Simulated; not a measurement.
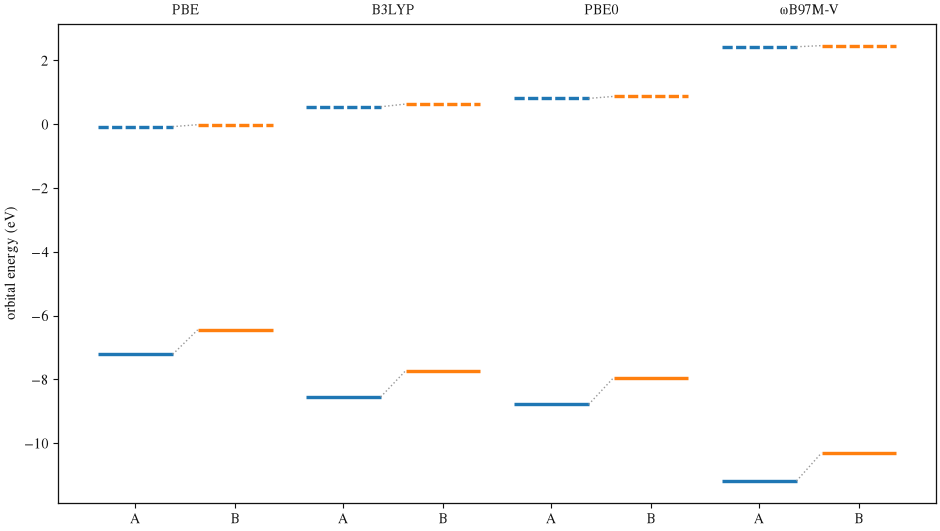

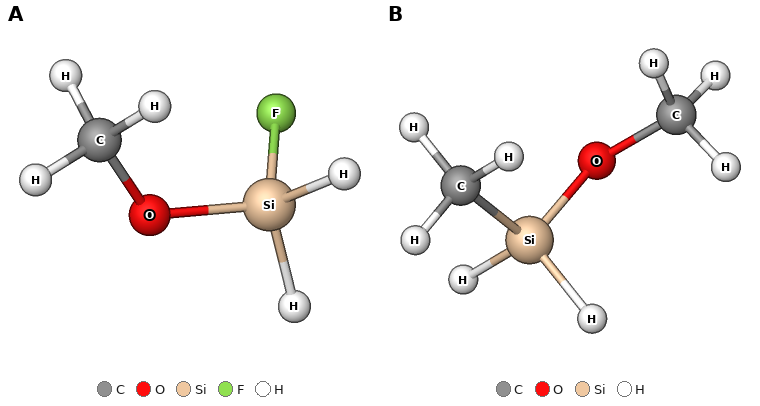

One change: A, CH₅FOSi (SMILES CO[SiH2]F), becomes B, C₂H₈OSi (SMILES CO[SiH2]C). F on Si is replaced by CH₃. HOMO (solid) and LUMO (dashed) computed in def2-TZVPP at PBE0-D4/def2-TZVP geometries, both minima by their frequencies, gas phase. Empty levels above zero depend strongly on the basis.

### What does the change do to HOMO and LUMO?

PBE: the HOMO rises by 0.77 eV, the LUMO rises by 0.06 eV, and the separation goes from 7.14 to 6.43 eV. B3LYP: the HOMO rises by 0.82 eV, the LUMO rises by 0.09 eV, and the separation goes from 9.10 to 8.36 eV. PBE0: the HOMO rises by 0.84 eV, the LUMO rises by 0.06 eV, and the separation goes from 9.60 to 8.82 eV. ωB97M-V: the HOMO rises by 0.88 eV, the LUMO rises by 0.04 eV, and the separation goes from 13.61 to 12.77 eV.

### Do the functionals agree on the effect?

They agree on the direction for both levels; the HOMO shift lies between 0.77 and 0.88 eV and the LUMO shift between 0.04 and 0.09 eV, while the separations themselves differ by up to 6.5 eV between functionals.

Note: one conformer of each flexible molecule.
